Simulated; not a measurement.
## Bands, cutoff and cost in G0W0 for BN (honeycomb monolayer)

Wanted: a G0W0 gap for BN (honeycomb monolayer) that is converged in bands and cutoff, or an estimate of the limit.

Method: G0W0 on PBE, plane waves, PAW.

**1. The structure**

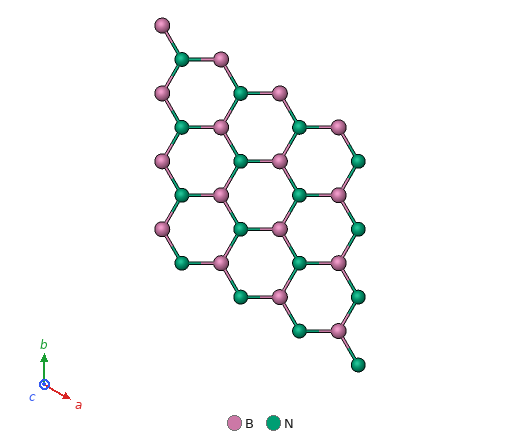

Start, viewed from above; boron pink, nitrogen teal. 4×4×1 cells are drawn.

The cell holds 2 atoms: 1 B and 1 N. Cell: a = 2.511 Å, b = 2.511 Å, c = 23.200 Å, α = 90.0°, β = 90.0°, γ = 120.0°. Vacuum lies along c.

Structure file:

```cif
data_structure
_symmetry_space_group_name_H-M 'P 1'
_symmetry_Int_Tables_number 1
_cell_length_a 2.5114
_cell_length_b 2.5114
_cell_length_c 23.2000
_cell_angle_alpha 90.000
_cell_angle_beta 90.000
_cell_angle_gamma 120.000
_cell_volume 126.72
loop_
_atom_site_label
_atom_site_type_symbol
_atom_site_fract_x
_atom_site_fract_y
_atom_site_fract_z
_atom_site_occupancy
B1 B 0.33333 0.66667 0.50000 1
N2 N 0.66667 0.33333 0.50000 1
```

The structure was relaxed with PBE. The runs that relaxed it are not among those shown. The default PAW set here is soft_1. Its files were made with PBE. The Coulomb interaction is cut off across the vacuum.

**2. 54 empty bands, screening to 33 eV**

Now the one-shot GW correction: screening in the RPA, then the self-energy of the levels asked for.

Input file input.yaml:

```yaml
crystal:
  lattice:
    - [2.5113596671, 0.0, 0.0]
    - [-1.2556798335, 2.1749012698, 0.0]
    - [0.0, 0.0, 23.2]
  atoms:
    - { symbol: B, position: [0.3333333333, 0.6666666667, 0.4999996742] }
    - { symbol: "N", position: [0.6666666667, 0.3333333333, 0.5000003258] }
  periodic: [true, true, false]
kpoints:
  mp_grid: { grid: [12, 12, 1] }
hamiltonian:
  xc: pbe
  pseudopotentials: { kind: paw, paw: { folder: "./paw" } }
scf:
  occupations: { method: fixed }
gw:
  n_empty_bands: 54
  ecut_chi: 33.0
  qp_bands: [v2, c2]
  qp_kpoints: band_edges
  screening: { model: contour_deformation }
```

Command:

```sh
$ dft run input.yaml --threads 3 --pin off --max-ram 92160MiB --backend cuda --events-out ev --progress --plain --runs-dir out --devices 1 --max-vram 13GiB
```

Numbers of over 12 decimals in the logs are rounded to 6 here.

The log of the run:

```text
Warning: the atoms were moved onto the symmetric positions of the space group found under crystal.symmetry.tolerance 1.0e-5 (fractional; no operation is sought that the atoms, as they stand in a round, miss by more than twice it, and no atom is moved by as much as it), and the run uses the moved positions. Before a round's move an operation carried an atom to 1.51e-5 Å from where it should land, the largest such dist [...]
GPUs: using 1 of 1 available (devices: 1).
Engine: dft, x86_64-unknown-linux-gnu
Pseudopotentials: kind: paw
Pseudopotential: B, paw, valence charge 3, recommended cutoff 420 eV (normal), <dir>
Pseudopotential: N, paw, valence charge 5, recommended cutoff 420 eV (normal), <dir>
Functional definition: PBE
  parameter kappa = 0.804
  parameter beta = 0.066725
  exchange = pbe_x(kappa = kappa, mu = beta*pi^2/3)
  correlation = pbe_c(beta = beta)
device memory: the entry about to start is reckoned to put 0.6 GiB on a device that reports 66.4 GiB free (of which the cap on the GPU budget leaves the run 13.0 GiB)
GPU FFT provider: cuFFT
GPU libraries: cuBLAS 13.8.2, cuFFT 12.4.0, cuSOLVER 12.3.4
Crystal: 2 atoms, lattice volume = 126.717 Å³
Basis set: ecut = 420 eV, 2471 PW (Γ)
Bands: 8, of which v1, the nominal top of the filled ones, is band 4 counted from 1 (3 counted from 0)
Symmetry: 12 space group operations
Space group: P-6m2 (ITA 187), of the structure as read, at distance tolerance 5.0e-5 Å
k-points: 19 of 144 (time reversal used)
Non-local potential: B, projectors of the file, l = 0: 2, l = 1: 2, l = 2: 1
Non-local potential: N, projectors of the file, l = 0: 2, l = 1: 2, l = 2: 1
PAW form: soft (Blöchl's): semilocal exchange-correlation on the pseudo side does not see the compensation charge
PAW one-centre angular grid: B, 110 points (default); XC on 64 Gauss nodes
PAW one-centre angular grid: N, 110 points (default); XC on 64 Gauss nodes
Initial density: superposition of atomic densities (neutral atoms: chi_scale 0, normalization atom)
Initial wavefunctions: pseudopotential atomic-orbital guess
GPU buffer pool allocated for 51840 grid points (all kernels)
GPU transforms: local potential and band sums: pruned to the plane-wave sphere, on 18×18×160
Functional: x = pbe(κ = 0.804, μ = 0.219515), c = pbe(β = 0.066725)
SCF iter   1: F=—  HF=-544.276317 eV  |F-HF|=—  |Δ(HF+E_count)|=         —  Δρ=6.28e-2  dr2=5.17e0  ethr=3.10e-3  ⟨swp⟩=6.7  Hψ=1275  notcnv=0  defer=38
preconditioner: auto → none  [insulator: Δε(μ)=6.509 eV  Ē_g=19.159 eV  n_scr=12 (ndim 8)  ℏωp=9.3 eV  f_vac=0.793  ε∞_Penn≈1.2]
SCF iter   2: F=—  HF=-542.622135 eV  |F-HF|=—  |Δ(HF+E_count)|=    1.65e0  Δρ=3.05e-2  dr2=6.59e-1  ethr=3.10e-3  ⟨swp⟩=4.2  Hψ=585  notcnv=0  defer=37
SCF iter   3: F=—  HF=-542.444630 eV  |F-HF|=—  |Δ(HF+E_count)|=   1.78e-1  Δρ=9.87e-3  dr2=6.82e-2  ethr=3.10e-3  ⟨swp⟩=2.8  Hψ=439  notcnv=0  defer=28
SCF iter   4: F=—  HF=-542.433623 eV  |F-HF|=—  |Δ(HF+E_count)|=   1.10e-2  Δρ=2.47e-3  dr2=3.28e-3  ethr=8.52e-4  ⟨swp⟩=3.1  Hψ=276  notcnv=0  defer=38
SCF iter   5: F=—  HF=-542.434238 eV  |F-HF|=—  |Δ(HF+E_count)|=   6.15e-4  Δρ=2.79e-4  dr2=3.85e-5  ethr=4.10e-5  ⟨swp⟩=3.5  Hψ=301  notcnv=0  defer=38
SCF iter   6: F=—  HF=-542.434267 eV  |F-HF|=—  |Δ(HF+E_count)|=   2.90e-5  Δρ=4.97e-5  dr2=1.20e-6  ethr=4.82e-7  ⟨swp⟩=3.1  Hψ=434  notcnv=0  defer=38
SCF iter   7: F=-542.434268 eV  HF=-542.434268 eV  |F-HF|=2.45e-8  |Δ(HF+E_count)|=   8.13e-7  Δρ=8.70e-6  dr2=4.60e-8  ethr=1.25e-9  ⟨swp⟩=10.9  Hψ=1640  notcnv=0
SCF 1 converged in 7 iterations: F = -542.434268 eV  dr2 = 4.60e-8
  greatest PAW one-centre occupation: 0.798 electrons in one spin orbital (limit 2), on the N atom at site 1 (counted from 0), in its partial waves of l = 0
device memory: the entry about to start is reckoned to put 0.6 GiB on a device that reports 65.2 GiB free (of which the cap on the GPU budget leaves the run 13.0 GiB)
NSCF: frozen V_eff on 19 k-points, pencils in batches of 32, up to order 32
the band table was solved once the SCF had ended and its energy, with any forces and stress, was formed, with the checks that follow a solve (1942 applications of the Hamiltonian). They found nothing against the state; the energy, forces and stress were not computed again (output.eigenvalues in the input reference)
device memory: the entry about to start is reckoned to put 1.9 GiB on a device that reports 65.5 GiB free (of which the cap on the GPU budget leaves the run 13.0 GiB)
NSCF: frozen V_eff on 19 k-points, pencils in batches of 32, up to order 252
G₀W₀ screening: q 1/19
[... further progress lines ...]
SCF converged after 7 iterations
Free energy (F): -542.434268 eV
Harris-Foulkes:  -542.434268 eV  (|F-HF|=2.45e-8)
Internal energy: -542.434268 eV  (E = F + TS)
E sigma→0 (E₀):  -542.434268 eV
Fermi energy:    -5.818036 eV
--- Per-component energies (eV) ---
  E_band       = -103.454415
  E_kinetic    = 180.827214
  E_local      = -5806.766758  (includes V_loc(G=0)·N_el)
  E_nonlocal   = 43.035337
  E_hartree    = 2808.175055
  E_xc         = -91.794868
  E_vxc        = -113.182590  (∫ρ·V_xc dr)
  E_paw        = -206.973063  (= ΣΔE_a)
  E_vpaw       = -23.716016  (= ΣTr[D̂ρ^β])
  E_aug_tail   = 0.000914  (compensation charges beyond the density's cutoff)
  E_ewald      = 2531.061902
  E_smearing   = -0.000000  (= −TS)
  E_closure    = 0.000000  (closes the sum)
  Σ components = -542.434268   (vs F -542.434268, Δ=0.00e0)
--- Band table (eV; the first three rows and the last of 19) ---
  k-point 0: bands = ["-23.4336", "-11.0217", "-7.1673", "-7.1673", "-1.1230 (-1.1232°)", "-0.2275 (-0.2419°)", "0.4817", "0.7700"]
  k-point 1: bands = ["-23.3009", "-10.8433", "-7.7249", "-7.4233", "-0.8938 (-0.8940°)", "-0.0161 (-0.0298°)", "0.7039", "0.9836"]
  k-point 2: bands = ["-22.9102", "-10.3167", "-9.1297", "-8.0473", "-0.2336 (-0.2338°)", "0.6073 (0.5965°)", "1.3651", "1.6156"]
  k-point 18: bands = ["-19.8025", "-13.6788", "-12.9717", "-5.8180", "-1.1544", "6.5336", "7.4730", "8.7627"]
  ° read free of the cell's end (the report's vacuum.weakly_bound_levels)
--- G₀W₀: contour deformation, 5 samples at zero and on the imaginary axis and 4 off it, 144 q-points, 54 empty bands' worth ---
  eigenvalues of the whole cell's RPA ε∞ on this k-mesh (on a slab, of 1 + 4πα/V) = 1.0829, 1.5319, 1.5319; static W/v taken at q = 0 is 0.801920
  gw.qp_kpoints: band_edges: 15 of 19 stored k-points solved, in 2 passes; an edge of the gap read off the rows below is read off those points alone
    valence top: of the k-points left out ik 10 came nearest to being solved in a further pass, in band 4 (counted from 1, as in the quasiparticle table): it holds the edge there only if its correction is more favourable than any solved in that band by at least 1.881 eV; those differ by 0.452 eV
    conduction bottom: of the k-points left out ik 10 came nearest to being solved in a further pass, in band 5 (counted from 1, as in the quasiparticle table): it holds the edge there only if its correction is more favourable than any solved in that band by at least 1.529 eV; those differ by 1.469 eV
  `?` marks the rows in doubt; gw_qp.tsv's column doubts and the gw_qp event give each row's grounds
    ik  band        ε_KS         Σx   Σc(E_QP)       V_xc       Z   E_QP_lin       E_QP  E_QP is
     0     3     -7.1673   -23.5711     3.5497   -19.1579  0.8123    -8.0407    -8.0308  root
     0     4     -7.1673   -23.5711     3.5497   -19.1579  0.8123    -8.0407    -8.0308  root
     0     5     -1.1230    -1.4635    -1.7109    -3.8366  0.9037    -0.4570    -0.4607  root
     0     6     -0.2275    -0.5883    -0.8635    -1.7885  0.9407     0.1099     0.1092  root
     1     3     -7.7249   -23.5224     3.6503   -18.9300  0.8066    -8.6799    -8.6670  root
     1     4     -7.4233   -23.4992     3.5969   -19.0162  0.8099    -8.3201    -8.3093  root
     1     5     -0.8938    -1.4521    -1.7036    -3.8241  0.9034    -0.2215    -0.2254  root
     1     6     -0.0161    -0.6225    -0.8805    -1.8531  0.9395     0.3347     0.3340  root
     2     3     -9.1297   -23.5224     3.9778   -18.4411  0.7902   -10.2559   -10.2331  root
     2     4     -8.0473   -23.3885     3.7322   -18.7182  0.8038    -8.9986    -8.9854  root
     2     5     -0.2336    -1.4355    -1.7225    -3.8477  0.9014     0.4604     0.4560  root
     2     6      0.6073    -0.7913    -0.9540    -2.1579  0.9344     1.0210     1.0199  root
     4     3     -9.3939   -23.3579     4.0877   -18.2348  0.7900   -10.4481   -10.4293  root
     4     4     -8.3863   -18.9636     3.2026   -14.6274  0.7801    -9.5478    -9.5199  root
     4     5      1.1995    -7.0618    -3.4547   -12.6144  0.8111     3.4023     3.2974  root ?
     4     6      2.2179    -2.0744    -2.1003    -5.0881  0.8815     3.1417     3.1312  root
     5     3     -9.8024   -23.3853     4.2063   -18.1182  0.7858   -10.8839   -10.8631  root
     5     4     -7.2739   -19.3764     2.9033   -15.4896  0.7954    -8.2735    -8.2573  root
     5     5     -0.2971    -6.8430    -3.2597   -12.1293  0.8229     1.7994     1.7294  root
     5     6      3.5354    -5.4567    -3.2467   -10.3815  0.8392     5.2663     5.2135  root
     6     3     -9.9437   -23.3977     4.2481   -18.0804  0.7844   -11.0343   -11.0128  root
     6     4     -6.7169   -19.8702     2.8348   -16.1446  0.8014    -7.6195    -7.6077  root
     6     5     -1.0327    -6.3071    -3.1564   -11.3878  0.8304     0.9450     0.8917  root
     6     6      3.8516    -7.6410    -3.8674   -13.6327  0.8228     6.0604     5.9758  root
     7     3     -8.6389   -23.5468     3.8609   -18.6317  0.7964    -9.7118    -9.6930  root
[...]
17     3    -12.2856   -23.4335     4.9471   -17.2377  0.7424   -13.5756   -13.5343  root
    17     4     -6.1370   -20.1549     2.6700   -16.6866  0.8069    -6.9440    -6.9354  root
    17     5     -0.9303    -6.4333    -3.3143   -11.7818  0.8238     1.1686     1.1038  root
    17     6      6.4355    -3.1559    -2.9777    -7.4101  0.8355     7.7622     7.7119  root
    18     3    -12.9717   -23.9059     5.2892   -17.2967  0.7329   -14.3470   -14.2917  root
    18     4     -5.8180   -20.5681     2.6515   -17.1766  0.8095    -6.5649    -6.5580  root
    18     5     -1.1544    -6.0958    -3.3458   -11.4613  0.8250     0.9269     0.8652  root
    18     6      6.5336    -2.4722    -3.0473    -6.7900  0.9219     7.8916     7.8041  root
```

The job ended after 24 s (1 × NVIDIA H100 80GB HBM3 (shared by 6 runs) with 3 threads of AMD EPYC 7R13 (Zen 3), shared host; peak memory 1 GiB).

This step gave:

```yaml
bands_summed: 58
plane_waves_in_the_screening_matrix: 51
q_points_in_the_mesh: 144
g0w0_gap_on_the_mesh: 6.097 eV
k_of_the_valence_top: 0.3333, 0.3333, 0
k_of_the_conduction_bottom: 0, 0, 0
starting_gap_on_the_mesh: 4.664 eV
z_at_the_valence_top: 0.8095
z_at_the_conduction_bottom: 0.9037
least_direct_g0w0_gap_on_the_computed_points: 7.423 eV
```

The gap on the mesh goes from 4.66 eV to 6.10 eV, a correction of +1.43 eV, though a band edge has moved to another state.

**3. 154 empty bands, screening to 66 eV**

Another rung: the empty bands reach about as high as the screening cutoff, so the two stay in balance.

input.yaml, as its differences from that of step 2:

```diff
@@ -17,4 +17,4 @@
 gw:
-  n_empty_bands: 54
-  ecut_chi: 33.0
+  n_empty_bands: 154
+  ecut_chi: 66.0
   qp_bands: [v2, c2]
```

The log of the run:

```text
[...]
GPUs: using 1 of 1 available (devices: 1).
[...]
GPU FFT provider: cuFFT
GPU libraries: cuBLAS 13.8.2, cuFFT 12.4.0, cuSOLVER 12.3.4
Crystal: 2 atoms, lattice volume = 126.717 Å³
Basis set: ecut = 420 eV, 2471 PW (Γ)
Bands: 8, of which v1, the nominal top of the filled ones, is band 4 counted from 1 (3 counted from 0)
Symmetry: 12 space group operations
[...]
k-points: 19 of 144 (time reversal used)
[...]
GPU buffer pool allocated for 51840 grid points (all kernels)
[...]
SCF iter   1: F=—  HF=-544.276317 eV  |F-HF|=—  |Δ(HF+E_count)|=         —  Δρ=6.28e-2  dr2=5.17e0  ethr=3.10e-3  ⟨swp⟩=6.7  Hψ=1275  notcnv=0  defer=38
[...]
SCF iter   7: F=-542.434268 eV  HF=-542.434268 eV  |F-HF|=2.45e-8  |Δ(HF+E_count)|=   8.13e-7  Δρ=8.70e-6  dr2=4.60e-8  ethr=1.25e-9  ⟨swp⟩=10.9  Hψ=1640  notcnv=0
SCF 1 converged in 7 iterations: F = -542.434268 eV  dr2 = 4.60e-8
[...]
NSCF: frozen V_eff on 19 k-points, pencils in batches of 32, up to order 32
[...]
NSCF: frozen V_eff on 19 k-points
G₀W₀ screening: q 1/19
[... further progress lines ...]
SCF converged after 7 iterations
Free energy (F): -542.434268 eV
[...]
Internal energy: -542.434268 eV  (E = F + TS)
E sigma→0 (E₀):  -542.434268 eV
Fermi energy:    -5.818036 eV
[...]
--- Band table (eV; the first three rows and the last of 19) ---
[...]
° read free of the cell's end (the report's vacuum.weakly_bound_levels)
[...]
0     3     -7.1673   -23.5711     3.3656   -19.1579  0.8019    -8.2291    -8.2148  root
     0     4     -7.1673   -23.5711     3.3656   -19.1579  0.8019    -8.2291    -8.2148  root
     0     5     -1.1230    -1.4635    -1.7324    -3.8366  0.9041    -0.4788    -0.4823  root
     0     6     -0.2275    -0.5883    -0.8805    -1.7885  0.9407     0.0928     0.0922  root
     1     3     -7.7249   -23.5224     3.4760   -18.9300  0.7968    -8.8590    -8.8413  root
     1     4     -7.4233   -23.4992     3.4114   -19.0162  0.7998    -8.5103    -8.4948  root
     1     5     -0.8938    -1.4521    -1.7280    -3.8241  0.9037    -0.2463    -0.2498  root
     1     6     -0.0161    -0.6225    -0.8984    -1.8531  0.9395     0.3168     0.3161  root
[...]
18     3    -12.9717   -23.9059     5.0629   -17.2967  0.7318   -14.5876   -14.5180  root
    18     4     -5.8180   -20.5681     2.4190   -17.1766  0.7960    -6.8026    -6.7905  root
    18     5     -1.1544    -6.0958    -3.7767   -11.4613  0.8176     0.4698     0.4343  root
    18     6      6.5336    -2.4722    -3.2511    -6.7900  0.9275     7.6496     7.6003  root
```

Run time: 30 s. Hardware: 1 × NVIDIA H100 80GB HBM3 (shared by 6 runs) with 3 threads; peak memory 1.2 GiB; 20 s of CPU time.

This step gave:

- bands summed: 158
- plane waves in the screening matrix: 169
- q-points in the mesh: 144
- G0W0 gap on the mesh: 6.308 eV
- k of the valence top: 0.3333, 0.3333, 0
- k of the conduction bottom: 0, 0, 0
- starting gap on the mesh: 4.664 eV
- Z at the valence top: 0.7960
- Z at the conduction bottom: 0.9041
- least direct G0W0 gap on the computed points: 7.225 eV

Against the run with 12×12×1 mesh, 54 empty bands, screening to 33 eV, the gap moves by +0.21 eV.

**4. 331 empty bands, screening to 110 eV**

input.yaml, as its differences from that of step 3:

```diff
@@ -16,5 +16,6 @@
   occupations: { method: fixed }
+  convergence: { dr2_threshold: 1.0e-10 }
 gw:
-  n_empty_bands: 154
-  ecut_chi: 66.0
+  n_empty_bands: 331
+  ecut_chi: 110.0
   qp_bands: [v2, c2]
```

The log of the run:

```text
[...]
GPUs: using 1 of 1 available (devices: 1).
[...]
GPU FFT provider: cuFFT
GPU libraries: cuBLAS 13.8.2, cuFFT 12.4.0, cuSOLVER 12.3.4
Crystal: 2 atoms, lattice volume = 126.717 Å³
Basis set: ecut = 420 eV, 2471 PW (Γ)
Bands: 8, of which v1, the nominal top of the filled ones, is band 4 counted from 1 (3 counted from 0)
Symmetry: 12 space group operations
[...]
1     6     -0.0162    -0.6225    -0.9162    -1.8534  0.9392     0.2990     0.2984  root
[...]
18     3    -12.9717   -23.9058     4.7617   -17.2967  0.7317   -14.9177   -14.8191  root
    18     4     -5.8181   -20.5680     2.1405   -17.1765  0.7894    -7.0899    -7.0689  root
    18     5     -1.1545    -6.0959    -3.9959   -11.4613  0.8142     0.2406     0.2149  root
    18     6      6.5334    -2.4722    -3.3338    -6.7900  0.8762     7.4880     7.5175  root
[key lines of the parts left out:]
SCF converged after 9 iterations
Free energy (F): -542.434268 eV
Fermi energy:    -5.818052 eV
```

Elapsed: 36 s, on 1 × NVIDIA H100 80GB HBM3 (shared by 6 runs) with 3 threads; peak memory 1.8 GiB; 33 s of CPU time.

This step gave:

| Property | Result |
| --- | --- |
| bands summed | 335 |
| plane waves in the screening matrix | 327 |
| G0W0 gap on the mesh | 6.579 eV |
| k of the valence top | 0.3333, 0.3333, 0 |
| k of the conduction bottom | 0, 0, 0 |
| starting gap on the mesh | 4.664 eV |
| least direct G0W0 gap on the computed points | 7.284 eV |

Against the run with 12×12×1 mesh, 154 empty bands, screening to 66 eV, the gap moves by +0.27 eV.

**5. 609 empty bands, screening to 165 eV**

input.yaml, as its differences from that of step 4:

```diff
@@ -16,6 +16,5 @@
   occupations: { method: fixed }
-  convergence: { dr2_threshold: 1.0e-10 }
 gw:
-  n_empty_bands: 331
-  ecut_chi: 110.0
+  n_empty_bands: 609
+  ecut_chi: 165.0
   qp_bands: [v2, c2]
```

The log of the run:

```text
[...]
GPUs: using 1 of 1 available (devices: 1).
[...]
GPU FFT provider: cuFFT
GPU libraries: cuBLAS 13.8.2, cuFFT 12.4.0, cuSOLVER 12.3.4
Crystal: 2 atoms, lattice volume = 126.717 Å³
Basis set: ecut = 420 eV, 2471 PW (Γ)
Bands: 8, of which v1, the nominal top of the filled ones, is band 4 counted from 1 (3 counted from 0)
Symmetry: 12 space group operations
[...]
17     6      6.4355    -3.1559    -3.3237    -7.4101  0.8183     7.3837     7.3659  root
    18     3    -12.9717   -23.9059     4.5928   -17.2967  0.7312   -15.1075   -14.9881  root ?
    18     4     -5.8180   -20.5681     1.9491   -17.1766  0.7857    -7.2895    -7.2604  root
    18     5     -1.1544    -6.0958    -4.0761   -11.4613  0.8132     0.1575     0.1349  root
    18     6      6.5336    -2.4722    -3.3752    -6.7900  0.8722     7.4475     7.4762  root
[key lines of the parts left out:]
SCF converged after 7 iterations
Free energy (F): -542.434268 eV
Fermi energy:    -5.818036 eV
```

Wall time 55 s (1 × NVIDIA H100 80GB HBM3 (shared by 6 runs) with 3 threads); peak memory 3.1 GiB; 74 s of CPU time.

Numbers from this step:

- bands summed: 613
- plane waves in the screening matrix: 631
- G0W0 gap on the mesh: 6.758 eV
- k of the valence top: 0.3333, 0.3333, 0
- k of the conduction bottom: 0, 0, 0
- starting gap on the mesh: 4.664 eV
- least direct G0W0 gap on the computed points: 7.395 eV

Against the run with 12×12×1 mesh, 331 empty bands, screening to 110 eV, the gap moves by +0.18 eV.

(Part 1 of 2 ends here.)

[Paths, hosts, dates, memory and timing lines, banners, echoed tables and standing remarks are left out of the program output.]

[Logs are printed without paths, hosts, clocks, repeated set-up lines and the standing remarks that a program may print on its own settings, such as how far it seeks lower states.]

[Runs of the session that timed out or met a known fault of the program may be left out.]

[Cells called generated may have been cut or substituted from an entry of the Crystallography Open Database or the Materials Project.]

[Hosts, paths, dates, database ids (printed as entryN), source tags and the programs' standing remarks are cut or masked in the printed files.]
